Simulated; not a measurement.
# STM images of Pt(221)

Constant-current images of Pt(221), simulated with PBE-D3(BJ), 22 × 8 k-points in the plane, at a sample bias of −1.5 V and +1.5 V. Heights count from the topmost atom.

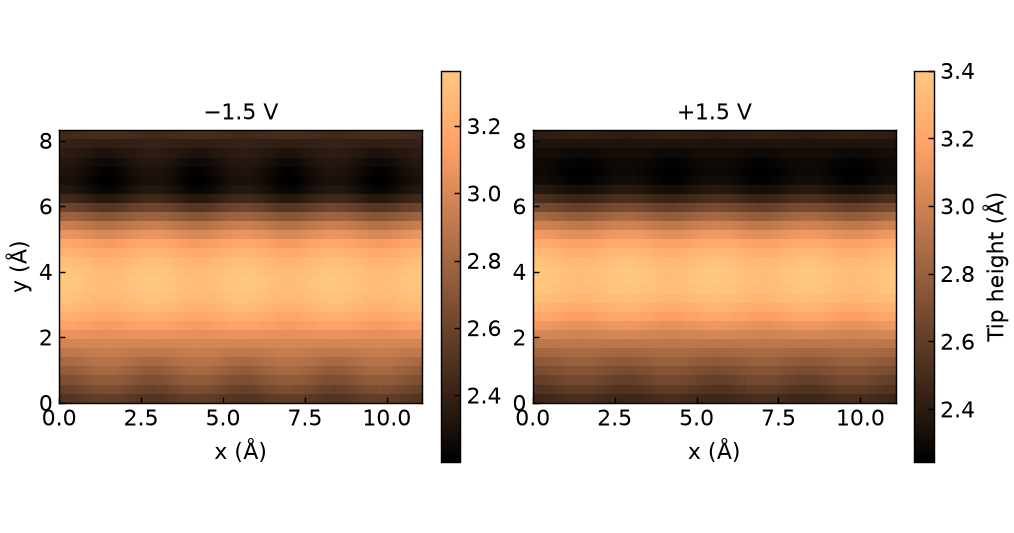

At −1.5 V, where electrons tunnel out of filled states of the sample, the tip stands highest along rows of Pt atoms, the edges of this face's steps, and its height varies by 1.16 Å. At +1.5 V, where electrons tunnel into empty states of the sample, the tip stands highest along rows of Pt atoms, the edges of this face's steps, and its height varies by 1.16 Å. Both polarities show the maximum at the same kind of site. The images rest on the density of states at the tip's centre (Tersoff–Hamann), without a real tip's shape or forces.

Cost of the run (SCF and DOS, PBE-D3(BJ), Pt, 14 atoms, k-mesh 22×8×1, cutoff 420 eV): 3.1 min of wall time on 4 threads of Intel Xeon Platinum 8488C (Sapphire Rapids), shared host.
